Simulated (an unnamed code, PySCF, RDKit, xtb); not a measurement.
# Solving CH4KN, step by step, part 2 of 2

Only the formula CH4KN is given. Aim: find the structure of lowest free energy at 298.15 K, then its properties.

xtb, the unnamed code and PySCF; isolated molecules. The steps go on from the part before.

### Step 11. The ranking

Energies in kcal/mol from c057a; G adds the thermal terms to the CCSD(T)/def2-TZVPP energy.

```csv
label,SMILES,spin,B3LYP/6-31G*,HF/def2-TZVPP,MP2/def2-TZVPP,CCSD(T)/def2-TZVPP,G,share at equilibrium,T1
c057a,[CH3][NH][K] ‡,singlet,0.0,0.0,0.0,0.0,0.0,100.0 %,0.011
c900a,[CH2]1[NH2][K]1 ‡,singlet,16.9,14.8,13.7,12.9,13.3,< 0.1 %,0.012
c147a,N[CH2][K],singlet,24.7,26.1,24.2,22.1,22.3,< 0.1 %,0.031
```

‡ marks the bonded skeleton alone, with all bonds drawn single: no Lewis structure was assigned that passes a check against the bond lengths.

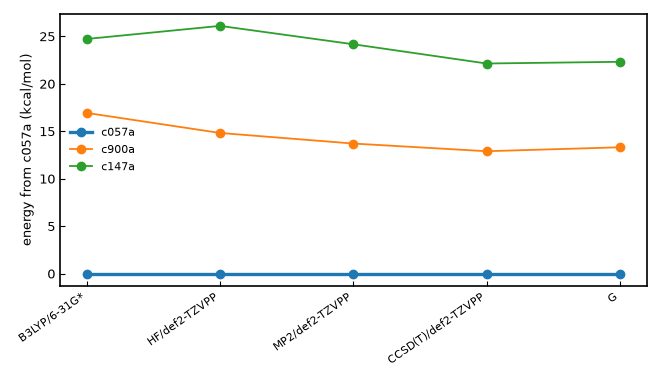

The finalists at each level, measured from c057a.

Lowest found: c057a, `[CH3][NH][K]` ‡, a singlet of point group Cs. Bond lengths: C1–N3 1.455 Å, K2–N3 2.362 Å, C1–H4 1.104 Å, C1–H5 1.111 Å, C1–H6 1.111 Å, N3–H7 1.025 Å. Angles: C1–N3–K2 134.1°, C1–N3–H7 106.4°, K2–N3–H7 119.5°, N3–C1–H4 109.8°, N3–C1–H5 115.0°, N3–C1–H6 115.0°, H4–C1–H5 105.4°, H4–C1–H6 105.4°, H5–C1–H6 105.5°.

```xyz
7

C    -0.5935   -1.9683   -0.4769
K     0.1445   -4.1554   -3.1516
N    -0.6293   -3.2837   -1.0967
H    -0.0854   -1.2528   -1.1475
H    -1.5888   -1.5200   -0.2682
H    -0.0375   -1.9167    0.4840
H    -1.1086   -3.9026   -0.4346
```

‡ marks the bonded skeleton alone, with all bonds drawn single: no Lewis structure was assigned that passes a check against the bond lengths.

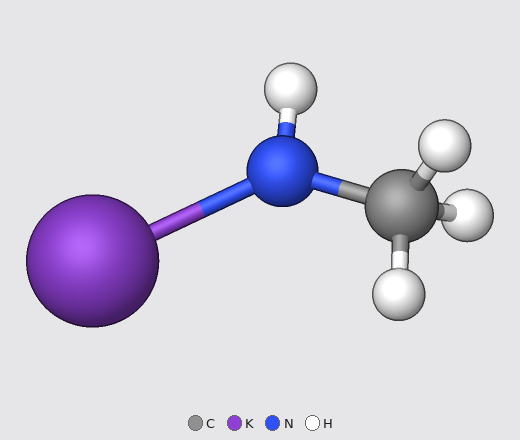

The lowest structure found, seen from a chosen angle (carbon grey, potassium purple, nitrogen blue, hydrogen white).

### Step 12. Density, orbitals and dipole (PBE0/def2-TZVPD)

Contents of input.yaml:

```yaml
crystal:
  periodic: [false, false, false]
  atoms:
    - {symbol: C, position_ang: [-0.593472, -1.968290, -0.476928]}
    - {symbol: K, position_ang: [0.144535, -4.155366, -3.151643]}
    - {symbol: "N", position_ang: [-0.629287, -3.283659, -1.096742]}
    - {symbol: H, position_ang: [-0.085365, -1.252835, -1.147471]}
    - {symbol: H, position_ang: [-1.588790, -1.520049, -0.268204]}
    - {symbol: H, position_ang: [-0.037526, -1.916715, 0.484015]}
    - {symbol: H, position_ang: [-1.108615, -3.902611, -0.434577]}
basis:
  gaussian:
    orbitals: def2-TZVPD
hamiltonian:
  xc: pbe0
output:
  forces: true
  orbitals: {seedname: orbitals}
```

Launch:

```bash
$ dft run input.yaml --threads 1 --pin off --max-ram 2610MiB --events-out events.jsonl --progress --plain --runs-dir runs
```

What it wrote, cut to the lines that bear on the results:

```text
Warning: RAYON_NUM_THREADS=1 ignored (pool sized by the plan → 1); use --threads N
Functional definition: PBE0
  name "PBE0"
[...]
932 factors; their error is unknown
[...]
mean field -18909.47234446 eV, -694.9102913582 hartree, gradient 2.2e-5 eV, S^2 0.000000; 0 other end points of the search recorded, 0 dependent functions left out
[...]
reference -18909.47239303 eV, -694.9102931431 hartree; 18, 18 occupied and 128, 128 virtual orbitals, 932 factors
Total energy: -18909.47239303 eV, -694.9102931431 hartree
Atom 0 at    -0.593472    -1.968290    -0.476928 Å, force     0.007681    -0.222599    -0.133297 eV/Å
Atom 1 at     0.144535    -4.155366    -3.151643 Å, force     0.088509    -0.090854    -0.230430 eV/Å
Atom 2 at    -0.629287    -3.283659    -1.096742 Å, force    -0.225597     0.252299     0.598620 eV/Å
Atom 3 at    -0.085365    -1.252835    -1.147471 Å, force    -0.052114    -0.047188     0.082485 eV/Å
Atom 4 at    -1.588790    -1.520049    -0.268204 Å, force     0.095482    -0.041959    -0.033538 eV/Å
Atom 5 at    -0.037526    -1.916715     0.484015 Å, force    -0.042879    -0.006694    -0.100636 eV/Å
Atom 6 at    -1.108615    -3.902611    -0.434577 Å, force     0.128917     0.156995    -0.183204 eV/Å
Dipole moment:     0.497887    -0.755998    -1.424987 e Å
```

It took 6 s on 1 thread of Arm Neoverse V1, shared host.

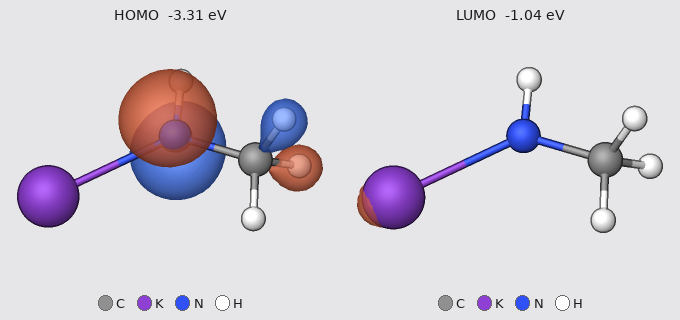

Frontier orbitals of this run, surfaces at ±0.2 Å^-3/2.

### Step 13. Frequencies after a tight-binding relaxation (GFN2-xTB)

Contents of start.xyz:

```xyz
7
c057a
C     -0.593472    -1.968290    -0.476928
K      0.144535    -4.155366    -3.151643
N     -0.629287    -3.283659    -1.096742
H     -0.085365    -1.252835    -1.147471
H     -1.588790    -1.520049    -0.268204
H     -0.037526    -1.916715     0.484015
H     -1.108615    -3.902611    -0.434577
```

Launch:

```bash
$ xtb start.xyz --gfn 2 --ohess tight
```

What it wrote, cut to the lines that bear on the results:

```text
* xtb version 6.7.1
[...]
          :  # basis functions                  16          :
[...]
          :  # electrons                        14          :
[...]
          :  Hamiltonian                  GFN2-xTB          :
[...]
          :  net charge                          0          :
          :  unpaired electrons                  0          :
[...]
   *** convergence criteria satisfied after 62 iterations ***
[...]
   *** GEOMETRY OPTIMIZATION CONVERGED AFTER 24 ITERATIONS ***
[...]
   *** convergence criteria satisfied after 3 iterations ***
[...]
         ::                     SUMMARY                     ::
         :::::::::::::::::::::::::::::::::::::::::::::::::::::
         :: total energy              -7.249632053507 Eh    ::
         :: gradient norm              0.000161681433 Eh/a0 ::
         :: HOMO-LUMO gap              0.374557120818 eV    ::
         ::.................................................::
         :: SCC energy                -7.327088863951 Eh    ::
         :: -> isotropic ES            0.069394319890 Eh    ::
         :: -> anisotropic ES          0.000280707095 Eh    ::
         :: -> anisotropic XC          0.007668350667 Eh    ::
         :: -> dispersion             -0.002468673055 Eh    ::
         :: repulsion energy           0.077456810444 Eh    ::
         :: add. restraining           0.000000000000 Eh    ::
         :: total charge               0.000000000000 e     ::
         :::::::::::::::::::::::::::::::::::::::::::::::::::::
[...]
         7        1.9986           -0.2626199              -7.1463 (HOMO)
         8        0.0014           -0.2488552              -6.7717 (LUMO)
[...]
     #   Z          covCN         q      C6AA      α(0)
     1   6          3.923     0.031    19.989     6.354
     2  19          1.032     0.533   159.846    40.413
     3   7          2.454    -0.558    35.281     8.821
     4   1          0.926    -0.017     3.370     2.871
     5   1          0.923    -0.018     3.388     2.879
     6   1          0.922    -0.040     3.845     3.067
     7   1          0.958     0.069     2.096     2.263
[...]
          | TOTAL ENERGY               -7.249632053506 Eh   |
          | TOTAL ENTHALPY             -7.194189579024 Eh   |
          | TOTAL FREE ENERGY          -7.228296385952 Eh   |
          | GRADIENT NORM               0.000161658979 Eh/α |
[...]
```

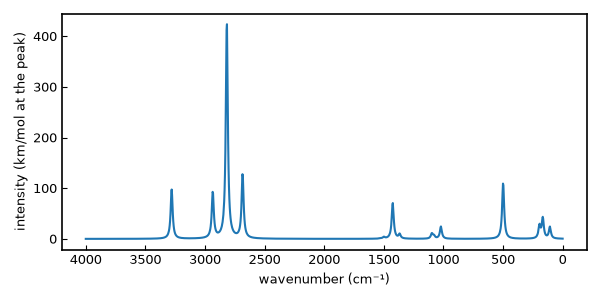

Harmonic infrared spectrum, unscaled, lines broadened by 10 cm⁻¹.

### Step 14. Electronic excitations (TD-CAM-B3LYP/def2-SVPD)

An in-house driver calls PySCF's response routines at TD-CAM-B3LYP/def2-SVPD; it has no typed input.

What it wrote:

```text
coarse grid: 7040 points
cycle   1  E = -694.8753881745  dE = -2.465e-02  |g| = 6.465e-01  |ddm| = 2.842e+00
cycle   2  E = -693.7286342217  dE =  1.147e+00  |g| = 1.626e+00  |ddm| = 2.748e+00
cycle   3  E = -694.9632040426  dE = -1.235e+00  |g| = 2.680e-01  |ddm| = 2.355e+00
cycle   4  E = -694.9831179314  dE = -1.991e-02  |g| = 8.760e-02  |ddm| = 3.919e-01
cycle   5  E = -694.9855715929  dE = -2.454e-03  |g| = 1.156e-02  |ddm| = 1.898e-01
cycle   6  E = -694.9856377869  dE = -6.619e-05  |g| = 6.816e-03  |ddm| = 3.359e-02
cycle   7  E = -694.9856536146  dE = -1.583e-05  |g| = 3.163e-03  |ddm| = 1.216e-02
cycle   8  E = -694.9856569151  dE = -3.301e-06  |g| = 1.122e-03  |ddm| = 6.571e-03
final grid: 56368 points
cycle   9  E = -694.9896549698  dE = -1.350e-05  |g| = 1.583e-03  |ddm| = 3.366e-02
cycle  10  E = -694.9896552033  dE = -2.335e-07  |g| = 1.351e-03  |ddm| = 5.625e-03
cycle  11  E = -694.9896556489  dE = -4.456e-07  |g| = 1.173e-04  |ddm| = 1.413e-03
cycle  12  E = -694.9896556551  dE = -6.233e-09  |g| = 5.034e-05  |ddm| = 4.694e-04
cycle  13  E = -694.9896556558  dE = -6.623e-10  |g| = 2.365e-05  |ddm| = 1.104e-04
converged SCF energy = -694.9896556558

Static polarisability (au): isotropic 48.164, principal 37.945 47.202 59.346

Singlet excitations
state   eV       nm        f      main configurations
  1   1.6470    752.8   0.01079   H->L 0.90
  2   2.8579    433.8   0.00119   H->L+1 0.93
  3   3.0176    410.9   0.02038   H->L+2 0.96
  4   3.0812    402.4   0.00804   H->L+3 0.86
  5   3.8123    325.2   0.00149   H->L+4 0.87
  6   3.8375    323.1   0.06363   H-1->L 0.89
  7   4.7295    262.2   0.03502   H->L+7 0.81
  8   4.8475    255.8   0.00258   H->L+5 0.90

Triplet excitations (Tamm-Dancoff, eV): 1.6096 2.8825 2.8905
```

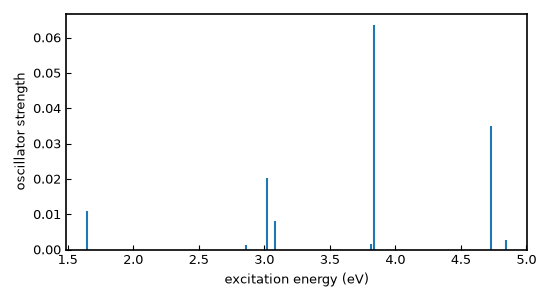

Vertical excitations as sticks.

The roots found:

```csv
excited state,energy (eV),strength
1,1.647,0.0108
2,2.858,0.0012
3,3.018,0.0204
4,3.081,0.0080
5,3.812,0.0015
6,3.837,0.0636
7,4.729,0.0350
8,4.848,0.0026
```

### Step 15. NMR shieldings (GIAO PBE0/pcSseg-1)

An in-house driver calls PySCF's response routines at GIAO PBE0/pcSseg-1; it has no typed input.

What it wrote:

```text
coarse grid: 7040 points
cycle   1  E = -694.6786966337  dE = -1.447e-02  |g| = 6.715e-01  |ddm| = 2.212e+00
cycle   2  E = -693.3685052154  dE =  1.310e+00  |g| = 1.821e+00  |ddm| = 3.305e+00
cycle   3  E = -694.7768064289  dE = -1.408e+00  |g| = 2.558e-01  |ddm| = 3.099e+00
cycle   4  E = -694.7942048823  dE = -1.740e-02  |g| = 8.722e-02  |ddm| = 2.701e-01
cycle   5  E = -694.7963421951  dE = -2.137e-03  |g| = 3.327e-02  |ddm| = 1.301e-01
cycle   6  E = -694.7965987316  dE = -2.565e-04  |g| = 8.331e-03  |ddm| = 3.083e-02
cycle   7  E = -694.7966131622  dE = -1.443e-05  |g| = 1.728e-03  |ddm| = 6.457e-03
cycle   8  E = -694.7966138728  dE = -7.106e-07  |g| = 6.427e-04  |ddm| = 1.771e-03
final grid: 56368 points
cycle   9  E = -694.7971043880  dE = -1.172e-05  |g| = 5.462e-03  |ddm| = 1.124e-02
cycle  10  E = -694.7970968748  dE =  7.513e-06  |g| = 7.693e-03  |ddm| = 1.148e-02
cycle  11  E = -694.7971111426  dE = -1.427e-05  |g| = 1.099e-03  |ddm| = 7.686e-03
cycle  12  E = -694.7971113816  dE = -2.390e-07  |g| = 2.523e-04  |ddm| = 1.007e-03
cycle  13  E = -694.7971113949  dE = -1.329e-08  |g| = 2.319e-05  |ddm| = 1.845e-04
cycle  14  E = -694.7971113951  dE = -1.565e-10  |g| = 6.777e-06  |ddm| = 3.684e-05
converged SCF energy = -694.7971113951

GIAO shielding tensors (ppm)
atom      isotropic    diamagn.    paramagn.     s11        s22        s33       span
  0 C      140.958     245.670    -104.712    114.310    129.522    179.043     64.732
  1 K     1223.965    1326.718    -102.752   1168.879   1207.150   1295.868    126.989
  2 N      226.840     300.692     -73.852    211.598    214.647    254.277     42.679
  3 H       28.655      30.037      -1.382     25.324     26.858     33.784      8.459
  4 H       27.981      29.770      -1.789     23.024     25.981     34.939     11.916
  5 H       27.981      30.112      -2.131     23.023     25.981     34.939     11.916
  6 H       32.773      28.264       4.509     25.712     34.496     38.111     12.399
```

Isotropic shieldings (absolute, not shifts):

```csv
atoms,shielding (ppm)
C1,141.0
K2,1224.0
N3,226.8
H4,28.66
H5,27.98
H6,27.98
H7,32.77
```

### Step 16. The cation at the same geometry (PBE0/def2-TZVPD)

input.yaml, as its differences from that of step 12:

```diff
@@ -5,3 +5,3 @@
     - {symbol: K, position_ang: [0.144535, -4.155366, -3.151643]}
-    - {symbol: "N", position_ang: [-0.629287, -3.283659, -1.096742]}
+    - {symbol: N, position_ang: [-0.629287, -3.283659, -1.096742]}
     - {symbol: H, position_ang: [-0.085365, -1.252835, -1.147471]}
@@ -13,6 +13,7 @@
     orbitals: def2-TZVPD
+total_charge: 1
+magnetization:
+  spin_polarized: true
+  initial_magnetization: 1
 hamiltonian:
-  xc: pbe0
-output:
-  forces: true
-  orbitals: {seedname: orbitals}
+  xc: {name: PBE0}
```

Launch:

```bash
$ dft run input.yaml --threads 1 --pin off --max-ram 2610MiB --events-out events.jsonl --progress --plain --runs-dir runs
```

What it wrote:

```text
Warning: RAYON_NUM_THREADS=1 ignored (pool sized by the plan → 1); use --threads N
[... 2 set-up lines as earlier in the session ...]
  parameter a = 0.25
  parameter kappa = 0.804
  parameter beta = 0.06672455060314922
  exchange = (1 - a)*pbe_x(kappa = kappa, mu = beta*pi^2/3) + a*exact_x
  correlation = pbe_c(beta = beta)
932 factors; their error is unknown
mean field evaluation 1: about -18890.7025 eV, gradient 5.5e1 eV
mean field evaluation 2: about -18876.8534 eV, gradient 7.3e1 eV
mean field evaluation 4: about -18903.8509 eV, gradient 6.7e0 eV
mean field evaluation 8: about -18904.0350 eV, gradient 5.1e-2 eV
mean field evaluation 16: about -18904.1122 eV, gradient 5.8e-5 eV
mean field -18904.11220092 eV, -694.7133097163 hartree, gradient 5.8e-5 eV, S^2 0.754663; 0 other end points of the search recorded, 0 dependent functions left out
reference -18904.11223738 eV, -694.7133110562 hartree; 18, 17 occupied and 128, 129 virtual orbitals, 932 factors
Total energy: -18904.11223738 eV, -694.7133110562 hartree
```

It took 8.1 s on 1 thread of Arm Neoverse V1, shared host.

Difference from the parent: 5.36 eV.

### Step 17. The anion at the same geometry (PBE0/def2-TZVPD)

input.yaml, as its differences from that of step 16:

```diff
@@ -5,3 +5,3 @@
     - {symbol: K, position_ang: [0.144535, -4.155366, -3.151643]}
-    - {symbol: N, position_ang: [-0.629287, -3.283659, -1.096742]}
+    - {symbol: "N", position_ang: [-0.629287, -3.283659, -1.096742]}
     - {symbol: H, position_ang: [-0.085365, -1.252835, -1.147471]}
@@ -13,3 +13,3 @@
     orbitals: def2-TZVPD
-total_charge: 1
+total_charge: -1
 magnetization:
@@ -18,2 +18,4 @@
 hamiltonian:
-  xc: {name: PBE0}
+  xc: pbe0
+scf:
+  lower_state_search: off
```

Launch:

```bash
$ dft run input.yaml --threads 1 --pin off --max-ram 2610MiB --events-out events.jsonl --progress --plain --runs-dir runs
```

What it wrote, cut to the lines that bear on the results:

```text
Warning: RAYON_NUM_THREADS=1 ignored (pool sized by the plan → 1); use --threads N
[... 2 set-up lines as earlier in the session ...]
[...]
932 factors; their error is unknown
[...]
mean field -18909.83417946 eV, -694.9235885493 hartree, gradient 5.1e-6 eV, S^2 0.750161; 0 other end points of the search recorded, 0 dependent functions left out
reference -18909.83424385 eV, -694.9235909153 hartree; 19, 18 occupied and 127, 128 virtual orbitals, 932 factors
Total energy: -18909.83424385 eV, -694.9235909153 hartree
Checks for a lower state left out: stability, starts, cluster_reference, orbital_swaps, neighbouring_geometries, increment
```

It took 5.4 s on 1 thread of Arm Neoverse V1, shared host.

Parent less the species with the added electron: 0.36 eV.

### Step 18. The triplet at the same geometry (PBE0/def2-TZVPD)

input.yaml, as its differences from that of step 17:

```diff
@@ -11,11 +11,4 @@
 basis:
-  gaussian:
-    orbitals: def2-TZVPD
-total_charge: -1
-magnetization:
-  spin_polarized: true
-  initial_magnetization: 1
-hamiltonian:
-  xc: pbe0
-scf:
-  lower_state_search: off
+  gaussian: {orbitals: def2-TZVPD}
+magnetization: {spin_polarized: true, initial_magnetization: 2}
+hamiltonian: {xc: {name: PBE0}}
```

Launch:

```bash
$ dft run input.yaml --threads 1 --pin off --max-ram 2610MiB --events-out events.jsonl --progress --plain --runs-dir runs
```

What it wrote, cut to the lines that bear on the results:

```text
Warning: RAYON_NUM_THREADS=1 ignored (pool sized by the plan → 1); use --threads N
[... 7 set-up lines as earlier in the session ...]
932 factors; their error is unknown
mean field evaluation 1: about -18901.0437 eV, gradient 3.5e1 eV
mean field evaluation 2: about -18896.7466 eV, gradient 4.7e1 eV
mean field evaluation 4: about -18907.6261 eV, gradient 3.7e0 eV
mean field evaluation 8: about -18907.6858 eV, gradient 4.6e-2 eV
mean field evaluation 16: about -18907.7632 eV, gradient 2.9e-4 eV
mean field -18907.76324017 eV, -694.8474829340 hartree, gradient 3.6e-5 eV, S^2 2.004492; 3 other end points of the search recorded, 0 dependent functions left out
reference -18907.76329759 eV, -694.8474850443 hartree; 19, 17 occupied and 127, 129 virtual orbitals, 932 factors
Total energy: -18907.76329759 eV, -694.8474850443 hartree
```

Wall time 11 s (1 thread of Arm Neoverse V1, shared host).

It lies 1.71 eV above the singlet.

### Step 19. Stability of the closed-shell solution (PBE0/def2-SVP)

Contents of calc.py:

```python
from pyscf import gto, dft

system = gto.M(
    atom=[
    ('C', (-0.593472, -1.968290, -0.476928)),
    ('K', (0.144535, -4.155366, -3.151643)),
    ('N', (-0.629287, -3.283659, -1.096742)),
    ('H', (-0.085365, -1.252835, -1.147471)),
    ('H', (-1.588790, -1.520049, -0.268204)),
    ('H', (-0.037526, -1.916715, 0.484015)),
    ('H', (-1.108615, -3.902611, -0.434577)),
],
    max_memory=1860,
    basis='def2-svp',
    verbose=3,
)

calc0 = dft.RKS(system, xc='pbe0')
calc0 = calc0.density_fit(auxbasis='def2-universal-jkfit')
calc0.max_cycle = 100
calc0.grids.level = 3
calc0.kernel()
if not calc0.converged:
    calc0 = calc0.newton().run(calc0.mo_coeff, calc0.mo_occ)

e_tot = calc0.e_tot
print('E = %.10f Eh' % e_tot)
mo_i, mo_e, stable_i, stable_e = calc0.stability(internal=True, external=True, return_status=True)
print('stable: internal', stable_i, 'external', stable_e)
```

Launch:

```bash
$ OMP_NUM_THREADS=1 python calc.py
```

What it wrote:

```text
converged SCF energy = -694.718894866201
E = -694.7188948662 Eh
<class 'pyscf.df.df_jk.DFRKS'> wavefunction is stable in the internal stability analysis
<class 'pyscf.df.df_jk.DFRKS'> wavefunction is stable in the real -> complex stability analysis
<class 'pyscf.df.df_jk.DFRKS'> wavefunction is stable in the RHF/RKS -> UHF/UKS stability analysis
stable: internal True external True
```

### Step 20. Results

This closing draws on all 2 parts.

```
                                               quantity                                                                   value
                                 lowest structure found                                             [CH3][NH][K] ‡, singlet, Cs
                                          next finalist                   [CH2]1[NH2][K]1 ‡, singlet, 13.3 kcal/mol higher in G
              share at equilibrium, among the finalists                                                                 100.0 %
                                                 funnel  13 starts, 8 minima at GFN2-xTB, 8 screening runs, 3 relaxed, 3 ranked
harmonic wavenumbers, lowest and highest (B3LYP/6-31G*)                                                        73 and 3381 cm⁻¹
                    rotational constants, same geometry                                              1.654, 0.1032, 0.0989 cm⁻¹
                        dipole moment (PBE0/def2-TZVPD)                                                                  8.11 D
                          HOMO energy (PBE0/def2-TZVPD)                                                                -3.31 eV
                          LUMO energy (PBE0/def2-TZVPD)                                                                -1.04 eV
                        HOMO–LUMO gap (PBE0/def2-TZVPD)                                                                 2.27 eV
             lowest excitation (TD-CAM-B3LYP/def2-SVPD)                                                     1.65 eV (f = 0.011)
           strongest of the states computed, same level                                                     3.84 eV (f = 0.064)
    lowest triplet excitation, same level, Tamm-Dancoff                                                                 1.61 eV
                             vertical ionisation energy                                                                 5.36 eV
                             vertical electron affinity                                                                 0.36 eV
                          vertical triplet less singlet                                                                +1.71 eV
```

`[CH3][NH][K]` ‡ comes out lowest. The margin of 13.3 kcal/mol over the next finalist is beyond the usual error of the last level; it says nothing of structures that weren't ranked. B3LYP/6-31G*, HF/def2-TZVPP and MP2/def2-TZVPP already put its bonding pattern lowest among the structures in one piece. A large T1 diagnostic among the finalists warns that one reference determinant may not suffice. It concerns: the finalist N[CH2][K] (singlet). The search is not exhaustive (a finite list of starts, one conformer a finalist), so a lower isomer can't be ruled out. Patterns outside the rules of the enumeration were met only by chance. Bonds to the alkali or alkaline-earth atom are largely ionic, and its place along soft bends is ill-defined.

‡ marks the bonded skeleton alone, with all bonds drawn single: no Lewis structure was assigned that passes a check against the bond lengths.
